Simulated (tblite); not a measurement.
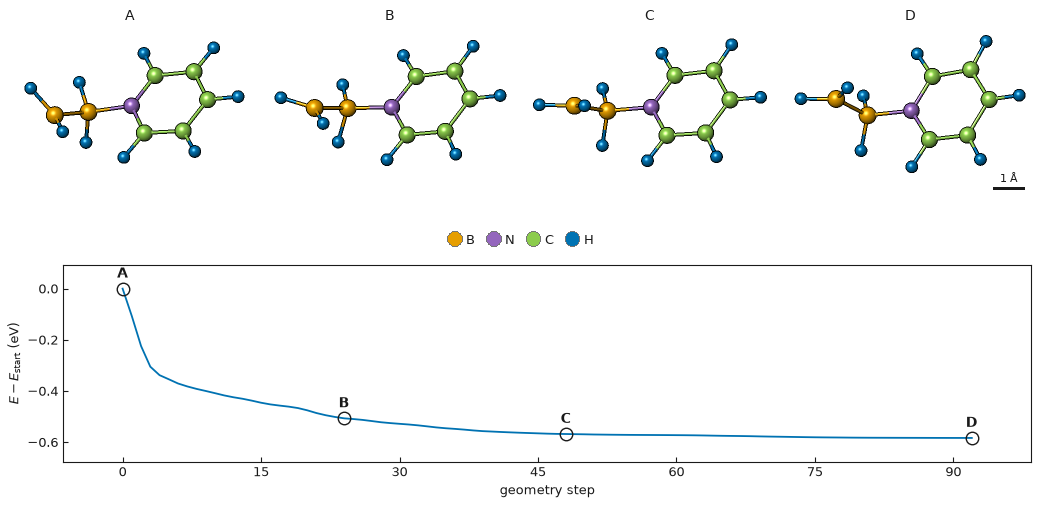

Frames of a relaxation of C5H9B2N, marked on the history of the run. The picture is a ball-and-stick view, seen from a free direction.

Computed with tblite, GFN2-xTB geometry optimisation, gas phase. 

Describe the path.

An H atom moves most after the best rigid fit: 1.45 Å. By element the largest moves are H 1.45 Å, B 0.53 Å, C 0.34 Å, N 0.16 Å. Some distances before and after: C–H 1.112 → 1.079 Å, B–H 1.193 → 1.172 Å, B–B 1.667 → 1.683 Å, C–N 1.352 → 1.341 Å. Bond angles that change, for instance: B–N–C 115.6° → 121.3°, N–C–H 121.4° → 115.7°, C–N–C 122.7° → 117.4°. Groups turn about B–N by about 35°. After 92 geometry steps the energy has fallen by 0.583 eV. From step 0 to 24: an H atom moves most (0.50 Å), energy −0.507 eV. From step 24 to 48: an H atom moves most (0.59 Å), energy −0.061 eV. From step 48 to 92: an H atom moves most (0.60 Å), energy −0.015 eV.

```json
{"step": "0", "E − E(0), eV": "0.0000"}
{"step": "1", "E − E(0), eV": "-0.1076"}
{"step": "2", "E − E(0), eV": "-0.2244"}
{"step": "3", "E − E(0), eV": "-0.3049"}
{"step": "4", "E − E(0), eV": "-0.3381"}
{"step": "5", "E − E(0), eV": "-0.3541"}
{"step": "6", "E − E(0), eV": "-0.3706"}
{"step": "7", "E − E(0), eV": "-0.3820"}
{"step": "8", "E − E(0), eV": "-0.3917"}
{"step": "9", "E − E(0), eV": "-0.3998"}
{"step": "10", "E − E(0), eV": "-0.4084"}
{"step": "14", "E − E(0), eV": "-0.4377"}
{"step": "19", "E − E(0), eV": "-0.4666"}
{"step": "23", "E − E(0), eV": "-0.5013"}
{"step": "27", "E − E(0), eV": "-0.5174"}
{"step": "32", "E − E(0), eV": "-0.5342"}
{"step": "36", "E − E(0), eV": "-0.5480"}
{"step": "40", "E − E(0), eV": "-0.5584"}
{"step": "45", "E − E(0), eV": "-0.5654"}
{"step": "49", "E − E(0), eV": "-0.5686"}
{"step": "53", "E − E(0), eV": "-0.5708"}
{"step": "57", "E − E(0), eV": "-0.5718"}
{"step": "62", "E − E(0), eV": "-0.5732"}
{"step": "66", "E − E(0), eV": "-0.5755"}
{"step": "70", "E − E(0), eV": "-0.5780"}
{"step": "75", "E − E(0), eV": "-0.5808"}
{"step": "79", "E − E(0), eV": "-0.5822"}
{"step": "83", "E − E(0), eV": "-0.5828"}
{"step": "88", "E − E(0), eV": "-0.5832"}
{"step": "92", "E − E(0), eV": "-0.5834"}
```

Cost: the GFN2-xTB geometry optimisation behind this (17 atoms in its input) took 0.57 s (wall time) on one thread of Arm Neoverse V1, with a peak memory of 0.18 GiB. The host was shared, so the time is rough.
